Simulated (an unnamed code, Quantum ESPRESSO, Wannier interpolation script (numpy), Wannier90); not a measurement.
**Turning the moments of free-standing triangular Cr monolayer, spacing 3.072 A**

The moments of free-standing triangular Cr monolayer, spacing 3.072 A are set along different axes. Does the Hall vector follow them, and does its size change?

Method: PBEsol, plane waves, spinors with spin–orbit coupling; Wannier interpolation on the unnamed code's states.

**1. The starting structure**

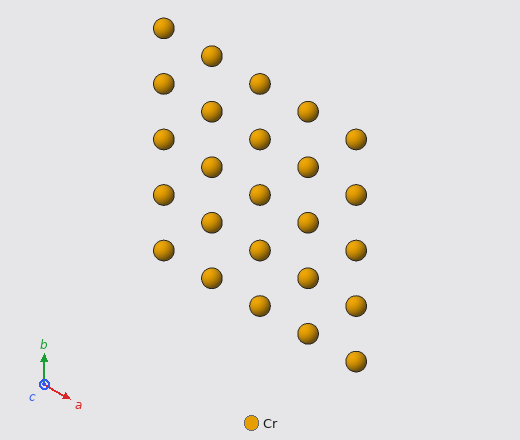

The cell as given, from above (chromium orange). 4×4×1 cells are drawn. Some periodic images of atoms are drawn too.

The cell holds 1 atom: 1 Cr. Its edges and angles: a = 3.072 Å, b = 3.072 Å, c = 14.000 Å, α = 90.0°, β = 90.0°, γ = 120.0°. model lattice. Vacuum lies along c.

 

**2. Self-consistent run, the unnamed code**

Without spin–orbit coupling the anomalous Hall conductivity of a collinear magnet vanishes, so the run uses two-component states. It also sets the energy scale for the windows of the Wannier step. With the coupling on, the direction of the moments lowers the symmetry and decides which components may be finite. A path through the zone is solved too, as a test for the model.

Starting order: parallel moments, majority spin along (0.00, 0.00, 1.00).

Contents of input.yaml:

```yaml
crystal:
  lattice:
    - [3.072, 0.0, 0.0]
    - [-1.536, 2.66043, 0.0]
    - [0.0, 0.0, 14.0]
  atoms:
    - { symbol: Cr, position: [0.0, 0.0, 0.5], spin: 2.5, spin_axis: [0.0, 0.0, 1.0] }
kpoints:
  mp_grid: { grid: [8, 8, 1] }
  band_path:
    path:
      - [0.0, 0.0, 0.0]
      - [0.5000000028, -3.8e-09, 0.0]
      - [0.3333333352, 0.3333333276, 0.0]
      - [0.0, 0.0, 0.0]
    npoints: 15
scf:
  occupations: { method: fermi_dirac, width: 0.05 }
  n_extra_bands: 14
  max_iter: 120
hamiltonian:
  xc: pbesol
  pseudopotentials: { kind: nc_fr }
magnetization:
  noncollinear: true
  spin_orbit: true
basis:
  ecutwfc: 1020.0
output:
  write_bands: true
  eigenvalues: true
checkpoint:
  write: ck
```

Run with:

```bash
> dft run input.yaml --threads 2 --pin off --max-ram 6144MiB --backend cpu --events-out ev --progress --plain --runs-dir out
```

Numbers of over 12 decimals in the logs are rounded to 6 here.

Log:

```text
Warning: basis.ecutwfc = 1020 eV is below the records' recommended 1278.935154 eV, and the density's cutoff is lower with it unless basis.ecutrho_ratio is high enough to keep the records' density cutoff: compare with a run at a higher cutoff
scf.n_extra_bands = 14 over 14 filled bands (N_el = 14.0): the run solves 28 bands
Engine: dft, aarch64-unknown-linux-gnu
Pseudopotentials: kind: nc_fr
[...]
k-point 0: bands = [... 10 lower, -2.8105, -2.6945, -2.6266, -1.8057, -1.7679, -1.3680, -0.0666, 0.5069, ... 10 higher]
  k-point 1: bands = [... 10 lower, -2.7952, -2.7100, -2.4935, -2.3006, -1.8209, -0.6106, 0.0484, 0.6800, ... 10 higher]
  k-point 2: bands = [... 10 lower, -2.9748, -2.7859, -2.4724, -2.0707, -1.9041, 0.2328, 0.4183, 0.6466, ... 10 higher]
  k-point 9: bands = [... 10 lower, -2.7854, -2.4947, -2.0862, -0.3587, 0.0616, 0.7196, 1.3368, 1.4399, ... 10 higher]
[key lines of the parts left out:]
SCF converged after 10 iterations
Magnetization: |M| = 4.8509 μB,  M = (+0.0000, -0.0000, +4.8509) μB
Free energy (F): -2416.005992 eV
Fermi energy:    -1.515953 eV
```

Elapsed: 35 s, on 2 threads of Arm Neoverse V2, shared host; peak memory 0.87 GiB.

This step gave:

```yaml
fermi_energy: -1.516 eV
magnetization: 4.851 μB
```

The run ends ferromagnetic, in the typed pattern.

The cutoff lies under the one recommended for these potentials, to save time; total energies need not be converged at it.

**3. Wannier functions**

The dense sums are done on a tight-binding model made from this coarse mesh. The frozen window covers the Fermi energy, where the model has to be best; the outer window reaches high to give the trial orbitals states to project on.

Trial orbitals: Cr 4s, Cr 4p and Cr 3d (18 spinor functions). The windows are counted from the Fermi energy of the run before: outer to 38.0 eV above it, frozen to 3.0 eV.

input.yaml, the sections that differ from step 2:

```yaml
kpoints:
  mp_grid: { grid: [8, 8, 1] }
checkpoint:
  read: ck
  post_process_only: true
output:
  wannier:
    kmesh: [5, 5, 1]
    projections:
      - { species: Cr, l: s, shell: 4 }
      - { species: Cr, l: p, shell: 4 }
      - { species: Cr, l: d, shell: 3 }
    seedname: w
    disentanglement:
      window: [-6.44, 36.48]
      frozen_window: [-6.44, 1.48]
      conv_tol: 1.0e-07
      mix: 0.5
    minimise: true
    conv_tol: 1.0e-05
    max_iter: 1500
    write_tb: true
    ahc: { kmesh: [20, 20, 1], sigma_tolerance_s_per_cm: 50.0 }
# crystal, scf, hamiltonian, magnetization, basis: as in step 2
```

Log:

```text
[...]
Cr: the file doesn't list 4p, so it is added from the neutral free atom
[...]
Crystal: 1 atoms, lattice volume = 114.420 Å³
Basis set: ecut = 1020 eV, 8347 PW (Γ)
Bands: 28, of which v1, the nominal top of the filled ones, is band 14 counted from 1 (13 counted from 0)
Symmetry: 12 space group operations + 12 with time reversal
[...]
k-points: 10 of 64 (time reversal used)
[...]
Wannier search: line search 1 of at most 1500: gauge-dependent spread (as the search counts it) 11.1051470 Å², largest recent change 2.8e0 Å² and fall left 8.2e-2 Å² against conv_tol 1.0e-5 Å², 0 stops escaped
WARN: <dir> by an estimate from the overlaps, the levels of the selected subspace lie 0.025 eV from the frozen bands on average, midway between mesh points. Up to 0.02 eV counts as a good interpolation. More projections, another frozen window or a finer output.wannier.kmesh can bring them closer
[key lines of the parts left out:]
Magnetization: |M| = 4.8509 μB,  M = (+0.0000, +0.0000, +4.8509) μB
Free energy (F): -2416.005992 eV
Fermi energy:    -1.515953 eV
```

Wall time 4.1 min (2 threads); peak memory 2.3 GiB; 8.1 min of CPU time.

This step gave:

```yaml
gauge_invariant_spread: 15.59 Å²
total_spread: 20.08 Å²
line_searches_of_the_spread: 68
subspace_iterations: 100
mean_miss_of_frozen_states_between_mesh_points: 0.02482 eV
```

The run warns that some states missed the solver's threshold; the test on the path below shows whether that reached the model.

**4. Interpolation on dense meshes**

The Berry curvature peaks sharply where spin–orbit coupling splits states near the Fermi energy, so the sum is repeated on finer meshes, and a temperature smooths the occupation step.

A script picks the subspace from the projections, lowers the spread by a short descent, and takes spin and orbital operators from the orthonormalised projections. Pairs of states closer than 0.02 eV are damped in the spin and orbital sums (the key broadening serves the optics alone). Meshes are rounded to multiples of the Wannier mesh, and the results are averaged over the point group, which imposes its zeros and equalities. The tops of the windows are set anew from the energies on the Wannier mesh. The key l_leaves_out drops the listed p shells from the orbital operator. The cell holds 14.0 Å along the normal, vacuum included. Logs give S/cm of that cell; tables and results give the sheet's conductance, and components with a current or field along the normal have no meaning. The axis is that of the majority spin, which the programs print as a positive magnetization.

Contents of berry.in:

```
seed = w
model = projections
fermi_energy = -1.51595
temperature = 300
threads = 2
electrons = 6
moments = -0.000 0.000 3.753
meshes = 60 60 1  130 130 1  195 195 1
reduce_mesh = true
outer_window = -6.44 36.22
frozen_window = -6.44 1.48
subspace_iterations = 15
spread_steps = 150
start = atomic
l_leaves_out = 2  # p shells of the metals
broadening = 0.2
plane = -0.5 -0.5 -0.0  1 0 0  0 1 0
plane_points = 61
node_window = 0.2
node_mesh = 14
tight_binding_limit = true
bands_file = bands.tsv
path = 0 0 0  0.5 -3.8e-09 0  0.33333334 0.33333333 0  0 0 0
check_window = 1.5
```

Run with:

```bash
> python berry.py berry.in
```

Log:

```text
Wannier interpolation of Berry-phase quantities

 bands 152, functions 18, k-points 25 (5 5 1), neighbours 8
 states in the outer window: 121 to 143; frozen: 9 to 12
 subspace: Omega_I = 15.5003 A^2 after 15 iterations; least singular value of the projections 1.00e-01; spread descent 150 steps; share on the trial orbitals 0.9458
 total spread 20.3890 A^2
   n      centre (A)                     spread (A^2)
   1   -0.1143    0.6056    6.9984     1.1329
   2    0.5886   -0.0755    7.1004     1.1023
   3    0.0049   -0.0129    7.9081     1.5867
   4    0.1115   -0.2535    6.0245     1.4514
   5    0.6313    0.1181    6.9797     1.1602
   6   -0.6113    0.0408    7.3110     1.1373
[...]
sums are averaged over 24 operations of the point group (12 with time reversal)
 Fermi level of the model for 6 electrons at 300 K: -1.4613 eV (+55 meV from the typed one)

 bands on the path within 1.5 eV of the Fermi level: miss against the run's own, r.m.s. 46.4 meV, largest 298 meV (496 levels)
 model ready after 5 s

 anomalous Hall conductivity at the Fermi level (S/cm)
   mesh            T = 0: yz          zx          xy    |  T: yz          zx          xy       seconds   points summed
   60   60    1          0.0         0.0      -163.3  |         0.0         0.0      -294.6       0.9      3600
  130  130    1          0.0         0.0      -202.6  |         0.0         0.0      -559.7       0.5      1750
  195  195    1          0.0         0.0      -452.0  |         0.0         0.0      -340.9       0.9      3675
 mesh 60 60 1: spin Hall z:xy x:yz y:zx     134.5       0.8       1.2; orbital     217.4    -107.9      53.6; Nernst   0.000   0.000   1.922
 mesh 130 130 1: spin Hall z:xy x:yz y:zx     215.9       0.8       1.2; orbital     244.4    -107.9      66.3; Nernst   0.000   0.000   2.312
 mesh 195 195 1: spin Hall z:xy x:yz y:zx     154.6       0.8       1.1; orbital     246.9    -107.9      67.6; Nernst   0.000   0.000   0.866
 without the off-diagonal position elements, mesh 130 130 1, at T:         0.0         0.0      -559.2
 largest part removed by the averaging on the shifted mesh 60 60 1 (noise of model and mesh): ahc 0, shc 1, ohc 45

 at the Fermi level, T = 300 K: states below 6.000, density of states 0.891 /eV a cell
 anomalous Nernst conductivity yz zx xy (A/(m K)):     0.000     0.000     0.866
 plasma energies xx yy zz (eV):    2.785    2.785    0.000
 spin moment of the model (muB):    0.000    0.000    4.886
 orbital moment about the atoms (muB):   0.0000   0.0000  -0.0187
 spin Hall conductivity ((hbar/e) S/cm); rows current, columns field
   x         0.0        0.0        0.0
             0.0        0.0        0.8
             0.0       -1.1        0.0
   y         0.0        0.0       -0.8
             0.0        0.0        0.0
             1.1        0.0        0.0
   z         0.0      154.6        0.0
          -154.6        0.0        0.0
             0.0        0.0        0.0
 orbital (atom-centred) Hall conductivity ((hbar/e) S/cm); rows current, columns field
   x         0.0        0.0        0.0
             0.0        0.0     -107.9
             0.0      -67.6        0.0
   y         0.0        0.0      107.9
             0.0        0.0        0.0
            67.6        0.0        0.0
   z         0.0      246.9        0.0
          -246.9        0.0        0.0
             0.0        0.0        0.0
[...]
curvature map on 61 x 61 points: largest |Omega| x y z (A^2)        0.0        0.0     1670.0

 touching points of neighbouring bands within 0.2 eV: 6 found (0 s; the search isn't exhaustive)
    k (fractional)              lower band  E-EF (eV)  Chern number
  -0.4001   0.3835   0.0000        6      -0.058 line or unresolved
   0.4207  -0.3869   0.0000        6       0.048 line or unresolved
  -0.0373   0.4274   0.0000        6       0.088 line or unresolved
   0.4212  -0.0344   0.0000        6       0.050 line or unresolved
   0.0183  -0.4019   0.0000        6      -0.050 line or unresolved
  -0.4043   0.0214   0.0000        6      -0.041 line or unresolved

 done after 8 s
```

It took 8.4 s on 2 threads; peak memory 0.39 GiB.

Counting electrons on the dense mesh moves the Fermi energy by +55 meV from the typed one; the mesh and smearing of the self-consistent run and the miss of the model all enter. All sums of the script use the moved value.

The model follows the run's bands within 1.5 eV of the Fermi energy to 46 meV r.m.s. and 298 meV at worst, inside the 50 and 400 meV that were set as limits.

On the meshes from coarse to fine the Hall conductance at 300 K reads -1.064, -2.023 and -1.232 e²/h. The last step changes it by about 64 %, so the sum is not converged.

On the meshes from coarse to fine the spin Hall component z:xy at 300 K reads 0.486, 0.780 and 0.559 (hbar/e) e²/h. The last step changes it by about 40 %, so the sum is not converged.

T = 300 K, mesh [195, 195, 1]. Table of anomalous Hall conductivity, xy by shift of the Fermi energy, zero at the neutral filling:

| shift of the Fermi energy (eV) | anomalous Hall conductivity, xy (e²/h) |
| --- | --- |
| -1.50 | -0.043 |
| -1.25 | 1.32 |
| -1.00 | 0.171 |
| -0.75 | -0.036 |
| -0.50 | -0.352 |
| -0.25 | -0.169 |
| 0.00 | -1.23 |
| 0.25 | -0.165 |
| 0.50 | -0.053 |
| 0.75 | -0.033 |
| 1.00 | -0.051 |
| 1.25 | 0.013 |
| 1.50 | -0.024 |

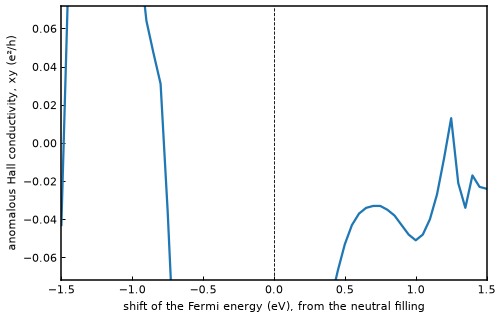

Anomalous Hall conductivity, xy against shift of the Fermi energy.

T = 300 K, mesh [195, 195, 1]. The spin Hall conductivity, z:xy by shift of the Fermi energy, zero at the neutral filling:

| shift of the Fermi energy (eV) | spin Hall conductivity, z:xy ((hbar/e) e²/h) |
| --- | --- |
| -1.4 | -0.124 |
| -1.2 | -0.549 |
| -1.0 | -0.083 |
| -0.8 | -0.012 |
| -0.6 | 0.0130 |
| -0.4 | 0.226 |
| -0.2 | 0.085 |
| 0.0 | 0.559 |
| 0.2 | 0.109 |
| 0.4 | 0.035 |
| 0.6 | 0.01000 |
| 0.8 | 0.002 |
| 1.0 | -0.009 |
| 1.2 | 0.00200 |
| 1.4 | 0.00300 |

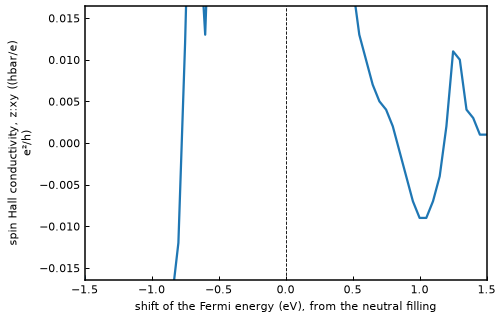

Spin Hall conductivity, z:xy against shift of the Fermi energy.

**5. SCF on spinors, the unnamed code**

The moments are set along another axis, and the chain is run anew.

Starting order: parallel moments, majority spin along (1.00, 0.00, 0.00).

input.yaml, the sections that differ from step 3:

```yaml
crystal:
  lattice:
    - [3.072, 0.0, 0.0]
    - [-1.536, 2.66043, 0.0]
    - [0.0, 0.0, 14.0]
  atoms:
    - { symbol: Cr, position: [0.0, 0.0, 0.5], spin: 2.5, spin_axis: [1.0, 0.0, 0.0] }
kpoints:
  mp_grid: { grid: [8, 8, 1] }
  band_path:
    path:
      - [0.0, 0.0, 0.0]
      - [0.5000000028, -3.8e-09, 0.0]
      - [0.3333333352, 0.3333333276, 0.0]
      - [0.0, 0.0, 0.0]
    npoints: 15
output:
  write_bands: true
  eigenvalues: true
checkpoint:
  write: ck
# scf, hamiltonian, magnetization, basis: as in step 3
```

Run with:

```bash
> dft run input.yaml --threads 2 --pin off --max-ram 6144MiB --backend cpu --events-out ev --progress --plain --runs-dir out
```

Log:

```text
[...]
Crystal: 1 atoms, lattice volume = 114.420 Å³
Basis set: ecut = 1020 eV, 8347 PW (Γ)
Bands: 28, of which v1, the nominal top of the filled ones, is band 14 counted from 1 (13 counted from 0)
Symmetry: 4 space group operations + 4 with time reversal
[...]
k-points: 21 of 64
Projection manifold: j_resolved (fully-relativistic pseudo-atomic orbitals)
[...]
k-point 0: bands = [... 10 lower, -2.8112, -2.6610, -2.6610, -1.7862, -1.7854, -1.3682, -0.0664, 0.5067, ... 10 higher]
  k-point 1: bands = [... 10 lower, -2.7918, -2.7114, -2.4980, -2.2981, -1.8206, -0.6104, 0.0485, 0.6801, ... 10 higher]
  k-point 2: bands = [... 10 lower, -2.9743, -2.7871, -2.4701, -2.0741, -1.9022, 0.2327, 0.4201, 0.6464, ... 10 higher]
  k-point 20: bands = [... 10 lower, -2.9637, -2.3221, -2.1378, -0.8153, -0.2810, -0.1047, 0.5362, 1.6135, ... 10 higher]
[key lines of the parts left out:]
SCF converged after 10 iterations
Magnetization: |M| = 4.8514 μB,  M = (+4.8514, -0.0000, +0.0000) μB
Free energy (F): -2416.005858 eV
Fermi energy:    -1.516296 eV
```

Run time: 49 s. Hardware: 2 threads; peak memory 0.94 GiB.

Numbers from this step:

```
Fermi energy  : -1.516 eV
magnetization : 4.851 μB
```

The run ends ferromagnetic, in the typed pattern.

(Part 1 of 2 ends here.)

[Logs and program files are shortened in this print: banners, set-up blocks, solver, clock and traceback lines can be left out without a mark of their own.]

[Logs are printed without paths, hosts, clocks, repeated set-up lines and the standing remarks that a program may print on its own settings, such as how far it seeks lower states.]

[Hosts, paths, dates, database ids (printed as entryN), source tags and the programs' standing remarks are cut or masked in the printed files.]

[Where a cell is said to come from a database of computed structures, the database is the Materials Project.]

[Lattice constants of own cells that a recipe calls measured were typed without a cited source.]

[This study's Quantum ESPRESSO runs used version 7.5.]
